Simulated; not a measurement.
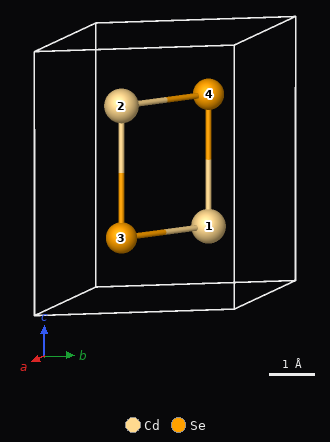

Fig. 1: The structure as given in the input (ball-and-stick view of the cell of the calculation, seen slightly off an axis; atoms are numbered from 1 in the order of the input). Near neighbours in the crystal (not all of them lie inside the picture): Cd has 5 Se at 2.66 to 3.00 Å; Se has 5 Cd at 2.66 to 3.00 Å.

## Run report: CdSe, Wannier-function calculation

CdSe (P6₃/mmc, 4 atoms in the cell), computed with maximally localised Wannier functions of r2SCAN bands, plane waves, PAW, no spin polarisation.

The structure was built on a prototype by a generator. The geometry comes from this level: r2SCAN. It belongs to a series of runs on one base structure; here: all s p, disentangled. Figures and captions count atoms from 1; the log counts them from 0 in places.

The input:
```yaml
crystal:
  lattice:
    - [4.6022437331, 0.0, 0.0]
    - [-2.3011218665, 3.9856599873, 0.0]
    - [0.0, 0.0, 6.0016225191]
  atoms:
    - { symbol: Cd, position: [0.3333333333, 0.6666666667, 0.25] }
    - { symbol: Cd, position: [0.6666666667, 0.3333333333, 0.75] }
    - { symbol: Se, position: [0.6666666667, 0.3333333333, 0.25] }
    - { symbol: Se, position: [0.3333333333, 0.6666666667, 0.75] }
kpoints:
  mp_grid: { grid: [6, 6, 4] }
  band_path:
    path:
      - [[0.0, 0.0, 0.0], [0.5, 1.14026331278e-17, 0.0], [0.3333333333333, 0.3333333333333, 0.0], [0.0, 0.0, 0.0], [0.0, 0.0, 0.5], [0.5, 1.14026331278e-17, 0.5], [0.3333333333333, 0.3333333333333, 0.5], [0.0, 0.0, 0.5]]
      - [[0.5, 1.14026331278e-17, 0.5], [0.5, 1.14026331278e-17, 0.0]]
      - [[0.3333333333333, 0.3333333333333, 0.5], [0.3333333333333, 0.3333333333333, 0.0]]
    npoints: 10
hamiltonian:
  xc: r2scan
scf:
  occupations: { method: fixed }
  n_extra_bands: 16
output:
  forces: false
  stress: false
  eigenvalues: true
  wannier:
    kmesh: [6, 6, 4]
    projections:
      - { species: Se, l: s, shell: 4 }
      - { species: Se, l: p, shell: 4 }
      - { species: Cd, l: s, shell: 5 }
      - { species: Cd, l: p, shell: 5 }
    minimise: true
    write_hr: true
    conv_tol: 1.0e-08
    max_iter: 3000
    disentanglement: { window: [-18.4, 24.31], frozen_window: [0.1, 9.81] }
```

File wannier.win:
```
! dft wannier90 interface
! projections by site (counted from 0) and shell: 2 4S, 3 4S, 2 4P, 3 4P, 0 5S, 1 5S, 0 5P, 1 5P
! states of the run's bands (counted from 1): 1-56
num_bands = 56
num_wann  = 16
num_iter  = 2000
conv_tol = 1e-8
conv_window = 5
dis_win_min = -18.4
dis_win_max = 24.31
dis_froz_min = 0.1
dis_froz_max = 9.81
dis_num_iter = 10000
guiding_centres = true
write_hr = true

begin unit_cell_cart
Ang
        4.602243733115976  -2.8867369779105162e-11                      0.0
      -2.3011218665329873       3.9856599873005987                      0.0
                      0.0                      0.0             6.0016225191
end unit_cell_cart

begin atoms_frac
Cd        0.3333333333333333       0.6666666666666666                     0.25
Cd        0.6666666666666666       0.3333333333333333                     0.75
Se        0.6666666666666666       0.3333333333333333                     0.25
Se        0.3333333333333333       0.6666666666666666                     0.75
end atoms_frac

mp_grid = 6 6 4
```

Machine: 4 threads of Arm Neoverse V2, 24 GiB of memory available, shared host.

Run as:
```bash
dft run input.yaml --threads 4 --pin off --max-ram 3686MiB --backend cpu --events-out ev --progress --plain --runs-dir out
```

Log:
```
Cd: the file doesn't list 5p, so it is added from the neutral free atom; the dataset's partial waves leave at most 1.3e-2 of an orbital's norm unspanned inside its sphere
scf.n_extra_bands = 16 over 36 filled bands (N_el = 72.0): the run solves 52 bands
Engine: dft, aarch64-unknown-linux-gnu
Pseudopotentials: kind: paw
Pseudopotential: Cd, paw, valence charge 20, recommended cutoff 500 eV (meta_gga), Cd.paw
Pseudopotential: Se, paw, valence charge 16, recommended cutoff 500 eV (meta_gga), Se.paw
Functional definition: r2SCAN
  parameter k0 = 0.174
  parameter k1 = 0.065
  parameter a1 = 4.9479
  exchange = r2scan_x(k0 = k0, k1 = k1, a1 = a1)
  correlation = r2scan_c
Crystal: 4 atoms, lattice volume = 110.088 Å³
Basis set: ecut = 500 eV, 2787 PW (Γ), exchange–correlation on 144×144×180 points (64 copies of the dense FFT grid, shifted against one another)
Bands: 52, of which v1, the nominal top of the filled ones, is band 36 counted from 1 (35 counted from 0)
Symmetry: 24 space group operations
Space group: P63/mmc (ITA 194), of the structure as read, at distance tolerance 4.8e-5 Å
k-points: 21 of 144
Non-local potential: Cd, projectors of the file, l = 0: 3, l = 1: 2, l = 2: 2, l = 3: 1
Non-local potential: Se, projectors of the file, l = 0: 2, l = 1: 2, l = 2: 3, l = 3: 1
PAW form: soft (Blöchl's): semilocal exchange-correlation on the pseudo side does not see the compensation charge
PAW frozen core: Cd, regenerated for the run's functional (the file was generated under x = pbe(κ = 0.804, μ = 0.2195149727645171), c = pbe(β = 0.06672455060314922))
PAW frozen core: Se, regenerated for the run's functional (the file was generated under x = pbe(κ = 0.804, μ = 0.2195149727645171), c = pbe(β = 0.06672455060314922))
PAW one-centre angular grid: Cd, 590 points (default); XC on 160 Gauss nodes
PAW one-centre angular grid: Se, 590 points (default); XC on 160 Gauss nodes
Initial density: superposition of atomic densities (neutral atoms: chi_scale 0, normalization atom), corrected by the library's trained network
Initial wavefunctions: pseudopotential atomic-orbital guess
Functional: x = r2scan, c = r2scan; τ floored in thin density (d = 2e-4 eV/Å³)
SCF iter   1: F=—  HF=-27495.270897 eV  |F-HF|=—  |Δ(HF+E_count)|=         —  Δρ=6.08e-3  dr2=3.46e-2  dr2_τ=3.24e-2  ethr=1.77e-3  ⟨swp⟩=4.8  Hψ=3342  notcnv=0  defer=290
preconditioner: auto → Resta (q_TF=auto, 2.542 Å⁻¹)  ε∞=2.8  [insulator: Δε(μ)=0.750 eV  Ē_g=15.986 eV  n_scr=22 (ndim 8)  ℏωp=21.2 eV  f_vac=0.181  ε∞_Penn≈2.8]
SCF iter   2: F=—  HF=-27495.284117 eV  |F-HF|=—  |Δ(HF+E_count)|=   1.32e-2  Δρ=3.20e-3  dr2=7.29e-3  dr2_τ=1.17e-3  ethr=4.80e-5  ⟨swp⟩=2.1  Hψ=1688  notcnv=0  defer=294
SCF iter   3: F=—  HF=-27495.286263 eV  |F-HF|=—  |Δ(HF+E_count)|=   2.15e-3  Δρ=1.06e-3  dr2=9.97e-4  dr2_τ=8.59e-5  ethr=1.01e-5  ⟨swp⟩=3.0  Hψ=1687  notcnv=0  defer=294
SCF iter   4: F=—  HF=-27495.286607 eV  |F-HF|=—  |Δ(HF+E_count)|=   3.43e-4  Δρ=2.11e-4  dr2=4.30e-5  dr2_τ=1.99e-6  ethr=1.38e-6  ⟨swp⟩=2.0  Hψ=1339  notcnv=0  defer=294
SCF iter   5: F=—  HF=-27495.286642 eV  |F-HF|=—  |Δ(HF+E_count)|=   3.50e-5  Δρ=5.77e-5  dr2=5.01e-6  dr2_τ=1.48e-7  ethr=5.97e-8  ⟨swp⟩=2.0  Hψ=1297  notcnv=0  defer=189
SCF iter   6: F=—  HF=-27495.286643 eV  |F-HF|=—  |Δ(HF+E_count)|=   1.17e-6  Δρ=1.69e-5  dr2=3.24e-7  dr2_τ=1.17e-8  ethr=6.95e-9  ⟨swp⟩=2.0  Hψ=1251  notcnv=0  defer=226
SCF iter   7: F=-27495.286643 eV  HF=-27495.286643 eV  |F-HF|=1.61e-8  |Δ(HF+E_count)|=   1.11e-7  Δρ=4.37e-6  dr2=2.22e-8  dr2_τ=1.29e-9  ethr=1.39e-10  ⟨swp⟩=11.7  Hψ=5249  notcnv=0
SCF 1 converged in 7 iterations: F = -27495.286643 eV  dr2 = 2.22e-8
  greatest PAW one-centre occupation: 1.002 electrons in one spin orbital (limit 2), on the Cd atom at site 1 (counted from 0), in its partial waves of l = 1
NSCF: frozen V_eff on 93 k-points
NSCF: frozen V_eff on 25 k-points
the Wannier pass solved 25 of the 144 points of its mesh, and has the states at the others by symmetry: states obtained by the crystal's operations at points that were solved too leave a residual of 8.63e-13 eV (read by the count's bands and the next), within 5.56e-6 eV
NSCF: frozen V_eff on 25 k-points
the Wannier pass solved 25 of the 144 points of its mesh, and has the states at the others by symmetry: states obtained by the crystal's operations at points that were solved too leave a residual of 6.11e-13 eV (read by the count's bands and the next), within 5.56e-6 eV
SCF converged after 7 iterations
Free energy (F): -27495.286643 eV
Harris-Foulkes:  -27495.286643 eV  (|F-HF|=1.61e-8)
Internal energy: -27495.286643 eV  (E = F + TS)
E sigma→0 (E₀):  -27495.286643 eV
Fermi energy:    7.595134 eV
--- Per-component energies (eV) ---
  E_band       = -1832.207681
  E_kinetic    = 1248.724955
  E_local      = -12598.947999  (includes V_loc(G=0)·N_el)
  E_nonlocal   = -1120.815774
  E_hartree    = 6003.573873
  E_xc         = -533.105774
  E_vxc        = -702.607487  (∫ρ·V_xc dr)
  E_paw        = -12063.403223  (= ΣΔE_a)
  E_vpaw       = -710.440498  (= ΣTr[D̂ρ^β])
  E_aug_tail   = -0.000404  (compensation charges beyond the density's cutoff)
  E_vtau       = 44.729389  (kinetic-family band-sum trace: ∫τ·v_τ [+ j·A + Jᵃ·Aᵃ] dr)
  E_ewald      = -8426.653215
  E_core_change = -4.659082  (= ΣΔE_core)
  E_smearing   = -0.000000  (= −TS)
  E_closure    = -0.000000  (closes the sum)
  Σ components = -27495.286643   (vs F -27495.286643, Δ=0.00e0)
--- Band table (eV; the first three rows and the last of 21) ---
  k-point 0: bands = ["-97.0256", "-97.0255", "-57.1906", "-57.1906", "-57.1903", "-57.1903", "-57.1841", "-57.1834", "-39.7401", "-39.7401", "-39.7401", "-39.7401", "-39.6957", "-39.6957", "-39.6954", "-39.6954", "-39.6866", "-39.6866", "-5.4673", "-4.8297", "-0.7540", "-0.7540", "-0.7445", "-0.7445", "-0.4667", "-0.4667", "-0.4529", "-0.3225", "-0.3225", "0.2037", "3.9013", "6.2475", "6.2475", "7.2599", "7.2599", "7.3864", "8.3130", "8.5466", "13.1354", "13.1354", "14.7225", "14.7225", "15.9657", "16.8290", "16.9013", "16.9013", "17.5597", "18.3891", "18.3891", "18.9127", "20.1090", "21.9686"]
  k-point 1: bands = ["-97.0256", "-97.0255", "-57.1905", "-57.1905", "-57.1904", "-57.1904", "-57.1840", "-57.1835", "-39.7401", "-39.7401", "-39.7401", "-39.7401", "-39.6956", "-39.6956", "-39.6954", "-39.6954", "-39.6866", "-39.6866", "-5.3561", "-4.8979", "-0.7640", "-0.7640", "-0.7604", "-0.7604", "-0.4798", "-0.4329", "-0.4329", "-0.3343", "-0.3343", "-0.0897", "4.3920", "6.3495", "6.4032", "6.4032", "7.1260", "7.1260", "8.8948", "9.8988", "13.0763", "13.0763", "14.1122", "14.1122", "15.0401", "15.6126", "16.3246", "17.7113", "17.7113", "19.1475", "19.4517", "19.4517", "21.5077", "22.6284"]
  k-point 2: bands = ["-97.0256", "-97.0256", "-57.1904", "-57.1904", "-57.1904", "-57.1904", "-57.1838", "-57.1838", "-39.7401", "-39.7401", "-39.7401", "-39.7401", "-39.6955", "-39.6955", "-39.6955", "-39.6955", "-39.6866", "-39.6866", "-5.1056", "-5.1056", "-0.7740", "-0.7740", "-0.7740", "-0.7740", "-0.4240", "-0.4240", "-0.3738", "-0.3738", "-0.3738", "-0.3738", "5.2891", "5.2891", "6.7745", "6.7745", "6.7745", "6.7745", "10.3053", "10.3053", "13.3343", "13.3343", "13.3343", "13.3343", "13.9923", "13.9923", "17.4321", "17.4321", "19.5375", "19.5375", "19.5375", "19.5375", "22.4287", "22.4287"]
  k-point 20: bands = ["-97.0255", "-97.0255", "-57.1905", "-57.1905", "-57.1905", "-57.1905", "-57.1838", "-57.1838", "-39.7402", "-39.7402", "-39.7402", "-39.7402", "-39.6955", "-39.6955", "-39.6955", "-39.6955", "-39.6865", "-39.6865", "-4.8478", "-4.8478", "-0.6511", "-0.6511", "-0.5534", "-0.5534", "-0.4579", "-0.4579", "-0.4201", "-0.4201", "-0.1163", "-0.1163", "3.1660", "3.1660", "4.8687", "4.8687", "7.5951", "7.5951", "12.4251", "12.4251", "13.2772", "13.2772", "14.3255", "14.3255", "15.1330", "15.1330", "17.4192", "17.4192", "20.8125", "20.8125", "20.8990", "20.8990", "22.9493", "22.9493"]
Wannier search: line search 1 of at most 3000: gauge-dependent spread (as the search counts it) 76.4206527 Å², largest recent change 1.5e1 Å² and fall left 3.4e1 Å² against conv_tol 1.0e-8 Å², 0 stops escaped
```

File wannier.spreads.toml:
```
omega_i_ang2 = 19.768805272870736
omega_d_ang2 = 0.02291192360554458
omega_od_ang2 = 2.9665381058969156
omega_total_ang2 = 22.758255302373197
least_projectability = 5.01772557684719e-8
b_vectors_match_mmn = true
n_iter = 55
converged = true
rejected_fitted_steps = 1
dis_converged = true
dis_n_iter = 7269
dis_n_moved = 0
dis_level_miss = 0.005403744850726965

[[wannier]]
r = [2.3011218663952366, 1.3285533295329464, 4.4970249475499795]
spread = 0.602665884325571

[[wannier]]
r = [0.0000000001556891676870735, 2.6571066576391362, 7.497836212730975]
spread = 0.6026658885654115

[[wannier]]
r = [2.12106768234036, 1.2245989046860866, 4.4589550408234055]
spread = 1.3334812882797422

[[wannier]]
r = [0.18005425511551015, 2.7610609863355227, 1.4581438505410707]
spread = 1.3334814565418913

[[wannier]]
r = [2.301121774999992, 1.5364620429366396, 4.458955019454408]
spread = 1.3334815696114575

[[wannier]]
r = [-0.00000003485209261292677, 2.4491979311965895, 1.4581438320952986]
spread = 1.3334816844820185

[[wannier]]
r = [-0.18005422079579245, 2.7610610567647256, 1.4581438349231732]
spread = 1.333481733130359

[[wannier]]
r = [2.481176145186779, 1.2245990385415046, 4.458954997047598]
spread = 1.33348204183865

[[wannier]]
r = [2.3010464444955, 0.8083134173574879, 1.6861258131775063]
spread = 1.6645975210052413

[[wannier]]
r = [1.8506184737021207, 1.5887384800277748, 1.686125622611954]
spread = 1.6645975370914012

[[wannier]]
r = [-0.00013486167140931994, 3.1773465662751614, 4.686937114759044]
spread = 1.664597541799644

[[wannier]]
r = [0.45060839659884777, 2.3971035094873043, 4.6869371304394285]
spread = 1.664597554197755

[[wannier]]
r = [2.7517003996868397, 1.5886080511597678, 1.6861260942667151]
spread = 1.664597562748062

[[wannier]]
r = [-0.4504735212188017, 2.396869924448017, 4.686937143304974]
spread = 1.6645975918788096

[[wannier]]
r = [-0.000000012974374511861305, 2.6571066323754335, 3.9010159894957006]
spread = 1.7822242095261132

[[wannier]]
r = [2.3011221409482974, 1.3285533672551204, 6.901827195110836]
spread = 1.7822242373508814

[[curvature_check]]
after_line_search = 55
omega_tilde_before_ang2 = 2.98945002950246
krylov_steps = 33
lowest_ritz_value_ang2 = 0.0024284780090053117
residual_ang2 = 7.58499672913591e-12
settled = true
outcome = "no-negative-curvature"
```

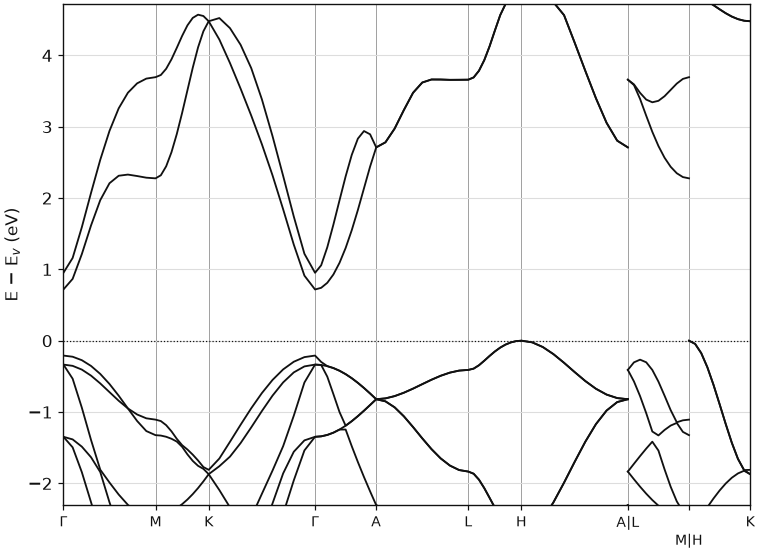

Fig. 2: Band structure along Γ–M–K–Γ–A–L–H–A|L–M|H–K, with energies from the valence-band top. There is a gap of 0.72 eV on this path, indirect, from H to Γ.

Summary:

| quantity | value |
| --- | --- |
| outcome | converged |
| space group (tolerance 0.01 Å) | P6₃/mmc (194) |
| electrons treated | 72 |
| free energy | −27495.2866 eV |
| total spread of the Wannier functions | 22.758 Å² |
| Fermi energy | 7.595 eV |
| gap on the k-point mesh | 0.72 eV |
| wall time | 53 s (CPU time 3.4 min) |
| peak memory | 0.95 GiB |
